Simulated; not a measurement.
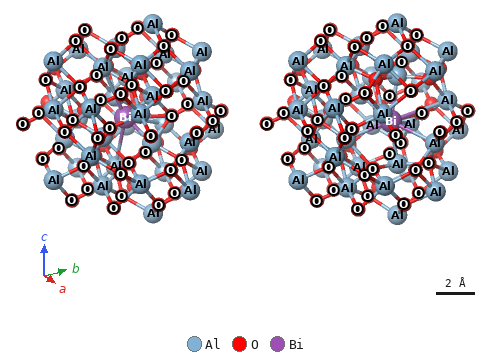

Two geometries of a defect cell of composition Al$_{48}$O$_{70}$Bi (cell charge +1), drawn at one scale. One is the start of a relaxation, the other its converged end. A ball-and-stick model of the atoms within 5.8 Å of the atom that moves most (axes of the cell of the calculation (origin shifted)), seen slightly off an axis.

The calculation used DFT, PBEsol, PAW, plane waves. (plane-wave cutoff 420 eV; k-point mesh 1 × 1 × 1; mesh shifted by (0.25, 0.25, 0.25); no spin polarisation; atoms relaxed in a fixed cell; force threshold 0.03 eV/Å; at most 80 steps)

### Which one is relaxed?

The right one is the relaxed one. The atom that moves furthest is the Bi atom (1.33 Å along [3 2 0]). Largest moves by element: Bi 1.33 Å, Al 1.14 Å, O 0.53 Å. The lattice vectors keep their values. Near-neighbour distances that change, for instance: Al–Bi 4.231 → 2.915 Å, Al–O 1.914 → 3.142 Å, Al–Bi 1.829 → 2.960 Å, Al–O 1.927 → 3.021 Å. Among the angles between lasting bonds that change: O–Al–Bi 167.2° → 94.2°, O–Al–Bi 163.1° → 91.2°, Al–O–Bi 145.5° → 106.7°. After 15 geometry steps the energy has fallen by 21.048 eV per cell of the calculation. The largest force component goes from 23 to 0.018 eV/Å.

Limits of the set-up: the cell is charged, on a uniform background, and energies carry no finite-size correction.

Cost: the PBEsol relaxation behind this (119 atoms in its input) took 26 s of wall time on one NVIDIA GB300 GPU, with 8 threads of Arm Neoverse V2. Command: `dft run in.yaml --threads 8 --pin off --max-ram 118750MiB --runs-dir r --events-out ev --progress --plain --backend cuda --devices 0,`. The host was shared, so the time is rough. The program was a development build.
